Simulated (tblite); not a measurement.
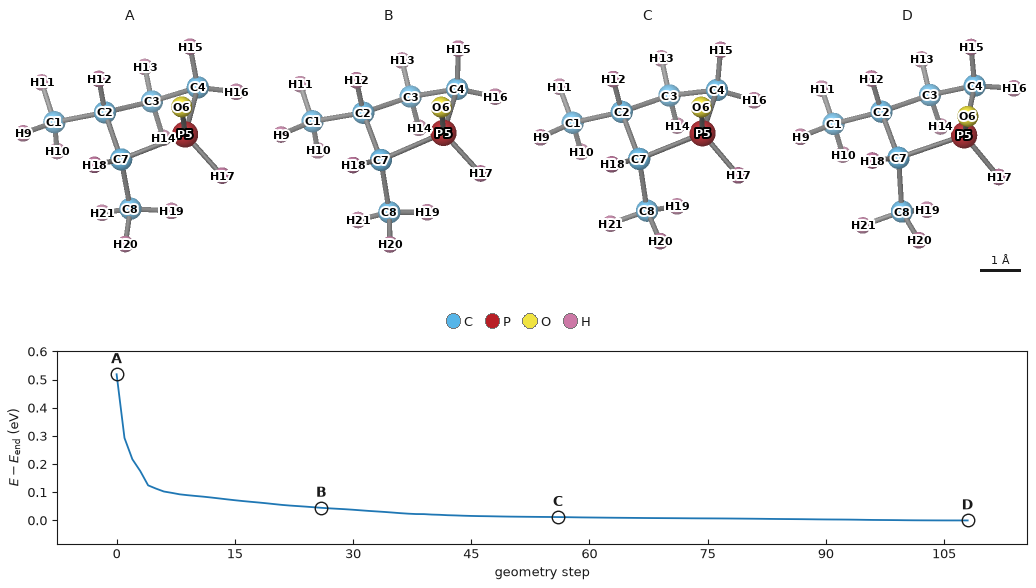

Frames of a relaxation of C6H13OP, marked on the history of the run. Style: ball-and-stick. Shown at a tilt.

Theory: GFN2-xTB geometry optimisation, gas phase (tblite 0.8.0). 

Describe the path.

Answer. Over 108 geometry steps the energy falls by 0.519 eV. The largest move after the best rigid fit is that of H21, 0.86 Å. By element the largest moves are H 0.86 Å, O 0.35 Å, C 0.20 Å, P 0.07 Å. Near-neighbour distances that change, for instance: C2–C3 1.488 → 1.533 Å, C1–H11 1.131 → 1.088 Å, P5–O6 1.497 → 1.465 Å, C1–H9 1.115 → 1.087 Å. Among the angles between lasting bonds that change: C4–P5–H17 112.7° → 106.0°, H15–C4–H16 113.7° → 108.4°, C4–P5–O6 111.1° → 116.1°. Groups turn about C7–C8 by about 35°. Cost: 1.3 s on 1 thread of Arm Neoverse N1, with other jobs on the host. From step 0 to 26: H14 moves most (0.32 Å), energy −0.474 eV. From step 26 to 56: H19 moves most (0.37 Å), energy −0.033 eV. From step 56 to 108: H16 moves most (0.32 Å), energy −0.012 eV.
